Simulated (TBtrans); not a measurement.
# What passes: carbon nanotube (3, 3); a C-C pair replaced by N-N

The transmission of a carbon nanotube (3, 3); a C-C pair replaced by N-N, at zero bias (PBE in SIESTA and TBtrans, SZ basis). The grey steps count the channels that the perfect lead has open at each energy, the most that could pass. Both spins are treated alike.

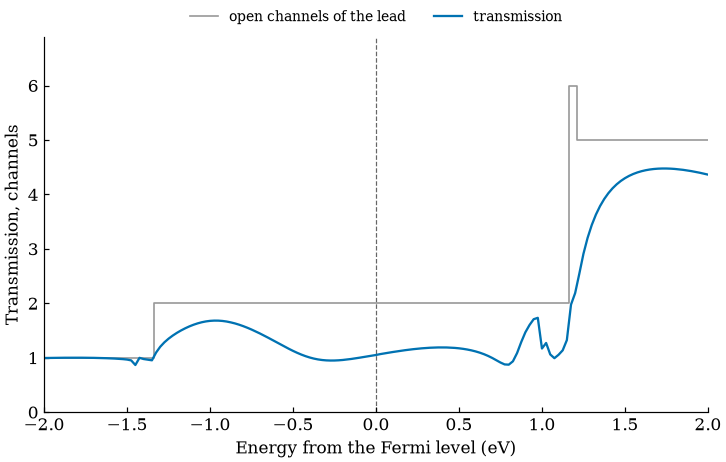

At the Fermi level the lead offers two channels for each spin, of which 1.05 get through. That makes a conductance of 1.05 G₀ (G₀ = 2e²/h). From −2.0 to −1.5 eV over 95 % of what the lead offers passes.

Unless a measurement is named, the values are calculated.

Cost of the run (TBtrans, transmission, PBE, C59N, 120 atoms, k-mesh 1×1×2, basis SZ, transverse mesh 1×1): 14 s of wall time on 4 MPI ranks of Arm Neoverse V1, shared host. The earlier runs whose files it reads are not counted.
